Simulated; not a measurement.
# C5H16N2Si: molecular dynamics

Aim: follow the molecule's vibrations and see whether its bonds hold. The start is relaxed first. Runs: 100 steps of 0.5 fs under a Langevin thermostat at 400 K; 100 steps of 0.25 fs at constant energy, with velocities drawn for 2000 K; 100 steps of 0.5 fs under a Langevin thermostat at 300 K. SMILES of the start: CN(C)[SiH](C)N(C)C.

Program: an electronic-structure code. Level of theory: RKS PBE-D4/6-31G. These are calculated values, not measurements.

### 1 The structure to begin with

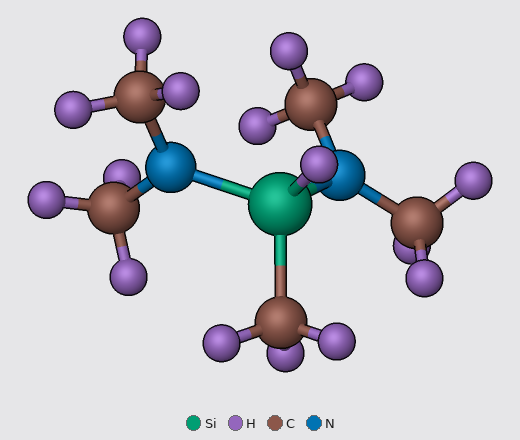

The starting structure, seen from a chosen angle (silicon teal, hydrogen purple, carbon brown, nitrogen blue).

The coordinates stand in the first input below.

### 2 Preparing the start

File input.yaml:

```yaml
crystal:
  periodic: [false, false, false]
  atoms:
    - { symbol: Si, position_ang: [0.0, 0.0, 0.0] }
    - { symbol: H, position_ang: [0.0, 0.0, 1.46] }
    - { symbol: C, position_ang: [1.7634, 0.0, -0.6227] }
    - { symbol: H, position_ang: [2.1111, -1.0463, -0.7509] }
    - { symbol: H, position_ang: [1.8119, 0.5276, -1.5981] }
    - { symbol: H, position_ang: [2.4154, 0.5187, 0.1108] }
    - { symbol: "N", position_ang: [-0.8572, 1.4851, -0.6061] }
    - { symbol: C, position_ang: [-2.2719, 1.4087, -0.9981] }
    - { symbol: H, position_ang: [-2.8245, 0.7784, -0.2704] }
    - { symbol: H, position_ang: [-2.7088, 2.429, -1.0098] }
    - { symbol: H, position_ang: [-2.3521, 0.9607, -2.0106] }
    - { symbol: C, position_ang: [-0.1354, 2.762, -0.7039] }
    - { symbol: H, position_ang: [-0.2436, 3.1711, -1.73] }
    - { symbol: H, position_ang: [-0.5567, 3.4827, 0.0276] }
    - { symbol: H, position_ang: [0.9399, 2.5975, -0.4831] }
    - { symbol: "N", position_ang: [-0.8572, -1.4851, -0.6061] }
    - { symbol: C, position_ang: [-1.5991, -2.3398, 0.332] }
    - { symbol: H, position_ang: [-1.2218, -2.1735, 1.3626] }
    - { symbol: H, position_ang: [-2.6791, -2.0872, 0.2887] }
    - { symbol: H, position_ang: [-1.4574, -3.4051, 0.0541] }
    - { symbol: C, position_ang: [-0.8082, -1.8308, -2.034] }
    - { symbol: H, position_ang: [-1.6103, -1.2865, -2.5747] }
    - { symbol: H, position_ang: [0.1794, -1.5432, -2.4511] }
    - { symbol: H, position_ang: [-0.9565, -2.9241, -2.1559] }
basis:
  gaussian: { orbitals: "6-31G" }
hamiltonian:
  xc: pbe
  dispersion: d4
relax:
  f_tol: 0.02
  max_steps: 40
output:
  orbitals: {}
```

The run is started by

```
$ dft run input.yaml --threads 2 --pin off --max-ram 3072MiB --backend cpu --events-out ev --progress --plain --runs-dir out
```

Log, shortened:

```text
Warning: RAYON_NUM_THREADS=2 ignored (pool sized by the plan → 2); use --threads N
[...]
Functional definition: PBE
[...]
1676 factors; integrals over basis functions are off by at most 1.6e-4 eV
[...]
mean field -16284.92265708 eV, -598.4598693306 hartree, gradient 7.0e-5 eV, S^2 0.000000; 0 other end points of the search recorded, 0 dependent functions left out
[...]
reference -16284.92269128 eV, -598.4598705873 hartree; 37, 37 occupied and 71, 71 virtual orbitals, 1676 factors
relax step   1: F+E_penalty+E_count = -16285.53306994 eV  Δ(F+E_penalty+E_count) = +0.000e0 eV  max|allowed force component| = 1.525e0 eV/Å  Δτ_max = 0.0000 Å  (26 SCF iters, accepted)
[...]
relax step   7: F+E_penalty+E_count = -16285.94771311 eV  Δ(F+E_penalty+E_count) = +2.363e-2 eV  max|allowed force component| = 2.569e-1 eV/Å  Δτ_max = 0.1376 Å  (26 SCF iters, rejected (line search))
[...]
relax step  10: F+E_penalty+E_count = -16285.99233306 eV  Δ(F+E_penalty+E_count) = -4.173e-3 eV  max|allowed force component| = 1.896e-1 eV/Å  Δτ_max = 0.1261 Å  (26 SCF iters, accepted)
[...]
relax step  11: F+E_penalty+E_count = -16285.99722014 eV  Δ(F+E_penalty+E_count) = -4.887e-3 eV  max|allowed force component| = 7.390e-2 eV/Å  Δτ_max = 0.0378 Å  (25 SCF iters, accepted)
[...]
relax step  12: F+E_penalty+E_count = -16286.00229326 eV  Δ(F+E_penalty+E_count) = -5.073e-3 eV  max|allowed force component| = 8.090e-2 eV/Å  Δτ_max = 0.1270 Å  (24 SCF iters, accepted)
[...]
1676 factors; integrals over basis functions are off by at most 1.6e-4 eV
```

### 3 The output, continued: start relaxed

Output, continued:

```text
mean field -16285.39757773 eV, -598.4773223427 hartree, gradient 2.1e-5 eV, S^2 0.000000; 0 other end points of the search recorded, 0 dependent functions left out
the calculation of the forces begins
reference -16285.39761227 eV, -598.4773236119 hartree; 37, 37 occupied and 71, 71 virtual orbitals, 1676 factors
relax step  13: F+E_penalty+E_count = -16286.00214492 eV  Δ(F+E_penalty+E_count) = +1.483e-4 eV  max|allowed force component| = 2.848e-1 eV/Å  Δτ_max = 0.1951 Å  (26 SCF iters, rejected (line search))
these checks for a lower state are left out or cut short: starts, cluster_reference, orbital_swaps, neighbouring_geometries, increment
1676 factors; integrals over basis functions are off by at most 1.6e-4 eV
mean field evaluation 96: about -16285.4008 eV, gradient 3.5e-5 eV
mean field -16285.40077643 eV, -598.4774398928 hartree, gradient 6.9e-5 eV, S^2 0.000000; 0 other end points of the search recorded, 0 dependent functions left out
the calculation of the forces begins
reference -16285.40081093 eV, -598.4774411607 hartree; 37, 37 occupied and 71, 71 virtual orbitals, 1676 factors
relax step  14: F+E_penalty+E_count = -16286.00631033 eV  Δ(F+E_penalty+E_count) = -4.017e-3 eV  max|allowed force component| = 5.418e-2 eV/Å  Δτ_max = 0.0948 Å  (24 SCF iters, accepted)
these checks for a lower state are left out or cut short: starts, cluster_reference, orbital_swaps, neighbouring_geometries, increment
1676 factors; integrals over basis functions are off by at most 1.6e-4 eV
mean field -16285.40326711 eV, -598.4775314235 hartree, gradient 7.7e-5 eV, S^2 0.000000; 0 other end points of the search recorded, 0 dependent functions left out
the calculation of the forces begins
reference -16285.40330167 eV, -598.4775326934 hartree; 37, 37 occupied and 71, 71 virtual orbitals, 1676 factors
relax step  15: F+E_penalty+E_count = -16286.00929596 eV  Δ(F+E_penalty+E_count) = -2.986e-3 eV  max|allowed force component| = 5.275e-2 eV/Å  Δτ_max = 0.0973 Å  (23 SCF iters, accepted)
these checks for a lower state are left out or cut short: starts, cluster_reference, orbital_swaps, neighbouring_geometries, increment
1676 factors; integrals over basis functions are off by at most 1.6e-4 eV
mean field -16285.40604155 eV, -598.4776333823 hartree, gradient 9.3e-6 eV, S^2 0.000000; 0 other end points of the search recorded, 0 dependent functions left out
the calculation of the forces begins
reference -16285.40607612 eV, -598.4776346526 hartree; 37, 37 occupied and 71, 71 virtual orbitals, 1676 factors
relax step  16: F+E_penalty+E_count = -16286.01208184 eV  Δ(F+E_penalty+E_count) = -2.786e-3 eV  max|allowed force component| = 1.359e-1 eV/Å  Δτ_max = 0.1463 Å  (27 SCF iters, accepted)
these checks for a lower state are left out or cut short: starts, cluster_reference, orbital_swaps, neighbouring_geometries, increment
1676 factors; integrals over basis functions are off by at most 1.6e-4 eV
mean field -16285.40722146 eV, -598.4776767432 hartree, gradient 2.2e-5 eV, S^2 0.000000; 0 other end points of the search recorded, 0 dependent functions left out
the calculation of the forces begins
reference -16285.40725599 eV, -598.4776780123 hartree; 37, 37 occupied and 71, 71 virtual orbitals, 1676 factors
relax step  17: F+E_penalty+E_count = -16286.01372073 eV  Δ(F+E_penalty+E_count) = -1.639e-3 eV  max|allowed force component| = 1.221e-1 eV/Å  Δτ_max = 0.0664 Å  (27 SCF iters, accepted)
these checks for a lower state are left out or cut short: starts, cluster_reference, orbital_swaps, neighbouring_geometries, increment
1676 factors; integrals over basis functions are off by at most 1.6e-4 eV
mean field -16285.40936639 eV, -598.4777555680 hartree, gradient 2.3e-5 eV, S^2 0.000000; 0 other end points of the search recorded, 0 dependent functions left out
the calculation of the forces begins
reference -16285.40940085 eV, -598.4777568342 hartree; 37, 37 occupied and 71, 71 virtual orbitals, 1676 factors
relax step  18: F+E_penalty+E_count = -16286.01568368 eV  Δ(F+E_penalty+E_count) = -1.963e-3 eV  max|allowed force component| = 7.823e-2 eV/Å  Δτ_max = 0.0756 Å  (27 SCF iters, accepted)
these checks for a lower state are left out or cut short: starts, cluster_reference, orbital_swaps, neighbouring_geometries, increment
1676 factors; integrals over basis functions are off by at most 1.6e-4 eV
mean field evaluation 128: about -16285.4099 eV, gradient 9.5e-5 eV
mean field -16285.40985071 eV, -598.4777733663 hartree, gradient 2.3e-5 eV, S^2 0.000000; 0 other end points of the search recorded, 0 dependent functions left out
the calculation of the forces begins
reference -16285.40988511 eV, -598.4777746307 hartree; 37, 37 occupied and 71, 71 virtual orbitals, 1676 factors
relax step  19: F+E_penalty+E_count = -16286.01667128 eV  Δ(F+E_penalty+E_count) = -9.876e-4 eV  max|allowed force component| = 3.094e-2 eV/Å  Δτ_max = 0.0611 Å  (27 SCF iters, accepted)
these checks for a lower state are left out or cut short: starts, cluster_reference, orbital_swaps, neighbouring_geometries, increment
1676 factors; integrals over basis functions are off by at most 1.6e-4 eV
mean field -16285.41002215 eV, -598.4777796666 hartree, gradient 2.0e-5 eV, S^2 0.000000; 0 other end points of the search recorded, 0 dependent functions left out
the calculation of the forces begins
reference -16285.41005653 eV, -598.4777809302 hartree; 37, 37 occupied and 71, 71 virtual orbitals, 1676 factors
relax step  20: F+E_penalty+E_count = -16286.01688532 eV  Δ(F+E_penalty+E_count) = -2.140e-4 eV  max|allowed force component| = 1.064e-2 eV/Å  Δτ_max = 0.0382 Å  (27 SCF iters, accepted)
1676 factors; integrals over basis functions are off by at most 1.6e-4 eV
mean field -16285.41002215 eV, -598.4777796666 hartree, gradient 2.0e-5 eV, S^2 0.000000; 1 other end points of the search recorded, 0 dependent functions left out
the calculation of the forces begins
reference -16285.41005653 eV, -598.4777809302 hartree; 37, 37 occupied and 71, 71 virtual orbitals, 1676 factors
Total energy: -16286.01691971 eV, -598.5000827405 hartree
Atom 0 at    -0.092880    -0.021270     0.054415 Å, force    -0.003913    -0.006390    -0.002102 eV/Å
Atom 1 at    -0.373384    -0.162748     1.550936 Å, force     0.001472     0.003655     0.000928 eV/Å
Atom 2 at     1.804137     0.011843    -0.210406 Å, force    -0.003278     0.003709    -0.002696 eV/Å
Atom 3 at     2.233786    -0.919533     0.195786 Å, force    -0.004925     0.002419     0.000070 eV/Å
Atom 4 at     2.060546     0.070678    -1.281555 Å, force     0.000218     0.000884     0.001942 eV/Å
Atom 5 at     2.273113     0.861748     0.314175 Å, force     0.002513     0.001878    -0.000279 eV/Å
Atom 6 at    -0.772970     1.419688    -0.752214 Å, force     0.010643     0.000589     0.005759 eV/Å
Atom 7 at    -2.223180     1.614761    -0.815741 Å, force    -0.003720    -0.001063     0.000379 eV/Å
Atom 8 at    -2.736034     0.673446    -0.558504 Å, force     0.000353     0.002028    -0.000326 eV/Å
Atom 9 at    -2.573358     2.410915    -0.122436 Å, force     0.002114    -0.002311    -0.001424 eV/Å
Atom 10 at    -2.534645     1.903541    -1.841253 Å, force     0.000358    -0.001520     0.002196 eV/Å
Atom 11 at     0.006049     2.584167    -1.167381 Å, force    -0.001568     0.001738    -0.001309 eV/Å
Atom 12 at    -0.259487     2.884838    -2.202816 Å, force     0.000224    -0.000643     0.001157 eV/Å
Atom 13 at    -0.171064     3.466286    -0.512669 Å, force     0.000448    -0.000587    -0.001212 eV/Å
Atom 14 at     1.083473     2.359020    -1.149067 Å, force     0.001690    -0.000448    -0.000329 eV/Å
Atom 15 at    -0.964775    -1.429664    -0.609791 Å, force    -0.006180    -0.006808     0.003763 eV/Å
Atom 16 at    -1.415680    -2.551496     0.210169 Å, force     0.003623     0.002953    -0.004453 eV/Å
Atom 17 at    -1.336619    -2.293511     1.279608 Å, force     0.000128    -0.000476     0.000601 eV/Å
Atom 18 at    -2.476627    -2.798781    -0.006325 Å, force     0.000769     0.000625    -0.001355 eV/Å
Atom 19 at    -0.818982    -3.473713     0.034883 Å, force    -0.001917     0.001425     0.000667 eV/Å
Atom 20 at    -1.120037    -1.618700    -2.052046 Å, force     0.003669    -0.002020     0.006975 eV/Å
Atom 21 at    -2.174812    -1.853175    -2.306688 Å, force    -0.005356    -0.002114    -0.002410 eV/Å
Atom 22 at    -0.844749    -0.690037    -2.579165 Å, force     0.001508     0.004378    -0.003199 eV/Å
Atom 23 at    -0.490524    -2.448406    -2.441614 Å, force     0.001124    -0.001903    -0.003343 eV/Å
Dipole moment:     0.061737     0.021093    -0.105733 e Å
```

Wall time 1.8 min (2 threads of Arm Neoverse V2, shared host); peak memory 0.25 GiB.

The steps of the relaxation:

```tsv
step	energy from step 1 (eV)	largest force component (eV/Å)
1	0.0000	1.5248
2	-0.2699	0.6918
3	-0.3340	0.1976
4	-0.3780	0.2199
5	-0.4025	0.4195
6	-0.4383	0.0868
7x	-0.4146	0.2569
8	-0.4475	0.0327
9	-0.4551	0.0808
10	-0.4593	0.1896
11	-0.4641	0.0739
12	-0.4692	0.0809
13x	-0.4691	0.2848
14	-0.4732	0.0542
15	-0.4762	0.0527
16	-0.4790	0.1359
17	-0.4807	0.1221
18	-0.4826	0.0782
19	-0.4836	0.0309
20	-0.4838	0.0106
```

Step 1 is the start. 2 steps were tried and not accepted (7, 13; marked x where the table lists them).

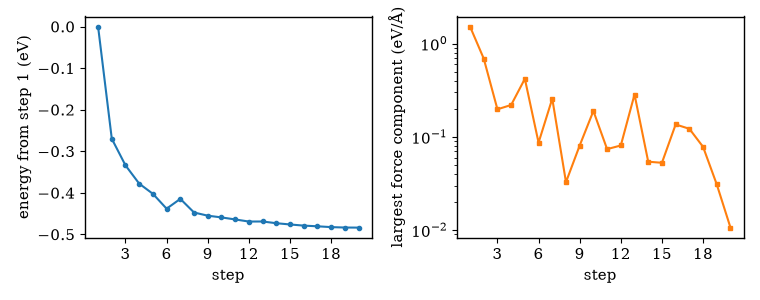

Energy and largest force along the relaxation.

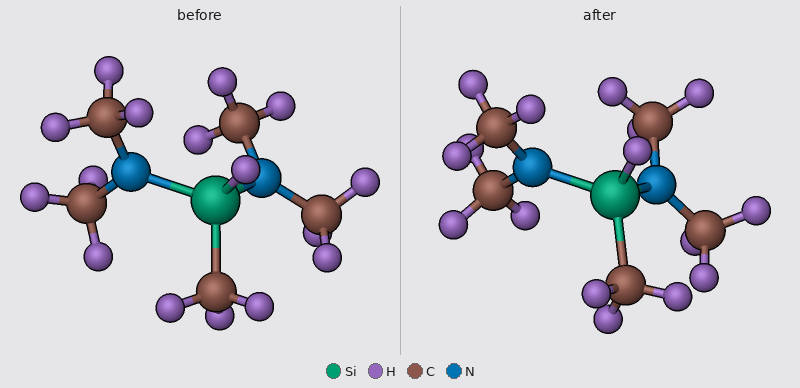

Before and after, at one scale.

After: Bond lengths (14 of 23 bonds, heavy atoms first): Si1–C3 1.916 Å, Si1–N7 1.786 Å, N7–C8 1.465 Å, N7–C12 1.461 Å, Si1–N16 1.785 Å, N16–C17 1.461 Å, N16–C21 1.463 Å, Si1–H2 1.529 Å, C3–H4 1.103 Å, C3–H5 1.103 Å, C3–H6 1.103 Å, C8–H9 1.102 Å, C8–H10 1.112 Å, C8–H11 1.110 Å. Angles (14 of 42 angles, heavy atoms first): C3–Si1–N7 107.5°, C3–Si1–N16 116.5°, N7–Si1–N16 106.4°, Si1–N7–C8 120.3°, Si1–N7–C12 124.6°, C8–N7–C12 114.2°, Si1–N16–C17 123.2°, Si1–N16–C21 121.4°, C17–N16–C21 114.9°, H2–Si1–C3 108.6°, H2–Si1–N7 116.5°, H2–Si1–N16 101.6°, Si1–C3–H4 108.7°, Si1–C3–H5 111.4°.

### 4 Run 1

100 steps of 0.5 fs under a Langevin thermostat at 400 K, from the relaxed start.

File input.yaml:

```yaml
crystal:
  periodic: [false, false, false]
  atoms:
    - { symbol: Si, position_ang: [-0.09288, -0.02127, 0.054415] }
    - { symbol: H, position_ang: [-0.373384, -0.162748, 1.550936] }
    - { symbol: C, position_ang: [1.804137, 0.011843, -0.210406] }
    - { symbol: H, position_ang: [2.233786, -0.919533, 0.195786] }
    - { symbol: H, position_ang: [2.060546, 0.070678, -1.281555] }
    - { symbol: H, position_ang: [2.273113, 0.861748, 0.314175] }
    - { symbol: "N", position_ang: [-0.77297, 1.419688, -0.752214] }
    - { symbol: C, position_ang: [-2.22318, 1.614761, -0.815741] }
    - { symbol: H, position_ang: [-2.736034, 0.673446, -0.558504] }
    - { symbol: H, position_ang: [-2.573358, 2.410915, -0.122436] }
    - { symbol: H, position_ang: [-2.534645, 1.903541, -1.841253] }
    - { symbol: C, position_ang: [0.006049, 2.584167, -1.167381] }
    - { symbol: H, position_ang: [-0.259487, 2.884838, -2.202816] }
    - { symbol: H, position_ang: [-0.171064, 3.466286, -0.512669] }
    - { symbol: H, position_ang: [1.083473, 2.35902, -1.149067] }
    - { symbol: "N", position_ang: [-0.964775, -1.429664, -0.609791] }
    - { symbol: C, position_ang: [-1.41568, -2.551496, 0.210169] }
    - { symbol: H, position_ang: [-1.336619, -2.293511, 1.279608] }
    - { symbol: H, position_ang: [-2.476627, -2.798781, -0.006325] }
    - { symbol: H, position_ang: [-0.818982, -3.473713, 0.034883] }
    - { symbol: C, position_ang: [-1.120037, -1.6187, -2.052046] }
    - { symbol: H, position_ang: [-2.174812, -1.853175, -2.306688] }
    - { symbol: H, position_ang: [-0.844749, -0.690037, -2.579165] }
    - { symbol: H, position_ang: [-0.490524, -2.448406, -2.441614] }
basis:
  gaussian: { orbitals: "6-31G" }
hamiltonian:
  xc: pbe
  dispersion: d4
md:
  timestep: 0.5
  n_steps: 100
  ensemble: nvt_langevin
  temperature: 400.0
  initial_velocities: maxwell_boltzmann
  seed: 158908
  friction: 0.005
```

The run is started by

```
$ dft run input.yaml --threads 2 --pin off --max-ram 3072MiB --backend cpu --events-out ev --progress --plain --runs-dir out
```

Log, shortened:

```text
Warning: RAYON_NUM_THREADS=2 ignored (pool sized by the plan → 2); use --threads N
[...]
[... 1 set-up line as earlier in the session ...]
[...]
1677 factors; integrals over basis functions are off by at most 1.6e-4 eV
[...]
mean field -16285.40999076 eV, -598.4777785129 hartree, gradient 2.7e-5 eV, S^2 0.000000; 0 other end points of the search recorded, 0 dependent functions left out
[...]
reference -16285.41002488 eV, -598.4777797668 hartree; 37, 37 occupied and 71, 71 virtual orbitals, 1677 factors
[...]
md step    36: t =    18.00 fs  T =   220.8 K  F+E_penalty+E_count = -16285.26304131 eV  E_kin = 0.684950 eV  (26 SCF iters, 3 dispersion substeps)
[...]
md step    46: t =    23.00 fs  T =   318.1 K  F+E_penalty+E_count = -16285.50432535 eV  E_kin = 0.986877 eV  (26 SCF iters, 3 dispersion substeps)
md step    47: t =    23.50 fs  T =   284.5 K  F+E_penalty+E_count = -16285.42682080 eV  E_kin = 0.882694 eV  (26 SCF iters, 3 dispersion substeps)
```

### 5 The output, continued: dynamics from the start

The log, continued, shortened:

```text
md step    48: t =    24.00 fs  T =   257.4 K  F+E_penalty+E_count = -16285.33579735 eV  E_kin = 0.798548 eV  (26 SCF iters, 3 dispersion substeps)
[...]
md step    61: t =    30.50 fs  T =   252.8 K  F+E_penalty+E_count = -16285.28881700 eV  E_kin = 0.784159 eV  (28 SCF iters, 3 dispersion substeps)
[...]
Atom 20 at    -0.973055    -1.790028    -2.039990 Å, force     1.171983     0.317056    -2.066498 eV/Å
Atom 21 at    -1.961864    -1.651968    -2.523574 Å, force    -0.258913    -1.067552     0.117996 eV/Å
Atom 22 at    -0.389631    -1.089672    -2.715039 Å, force     0.036974     0.197191     1.136743 eV/Å
Atom 23 at    -0.395763    -2.744612    -2.269330 Å, force    -1.188525     0.144606     0.229871 eV/Å
Dipole moment:     0.019174     0.048912    -0.196739 e Å
```

Run time: 8.1 min. Hardware: 2 threads of Arm Neoverse V2, shared host; peak memory 0.24 GiB.

### 6 The trajectory

One step in 6; energies are changes from step 0:

```tsv
time (fs)	T (K)	potential energy change (meV/atom)
0.0	383	0.0
3.0	217	23.1
6.0	203	26.9
9.0	191	28.6
12.0	330	14.3
15.0	194	32.9
18.0	221	31.4
21.0	266	25.7
24.0	257	28.4
27.0	180	37.4
30.0	251	30.8
33.0	356	18.5
36.0	232	34.9
39.0	177	43.0
42.0	236	34.8
45.0	342	21.2
48.0	239	36.0
50.0	226	39.5
```

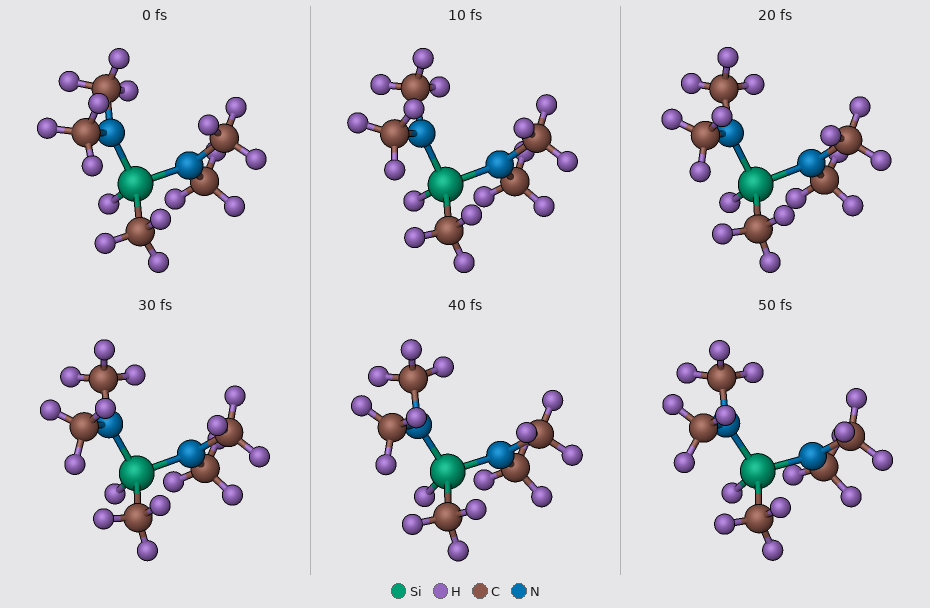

The system at six times, viewed from a free direction. Sticks join atoms within a bonding distance in each frame.

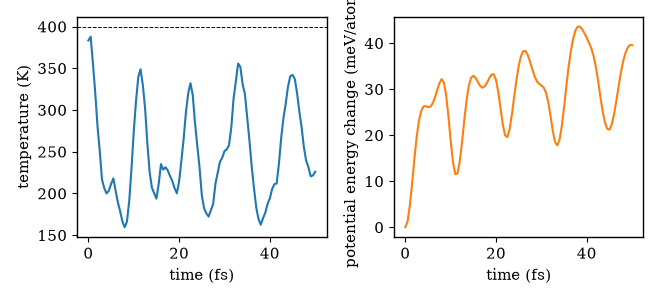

Time series of the run, each on its own scale. The dashed line is the set temperature.

[end of part 1 of 3]
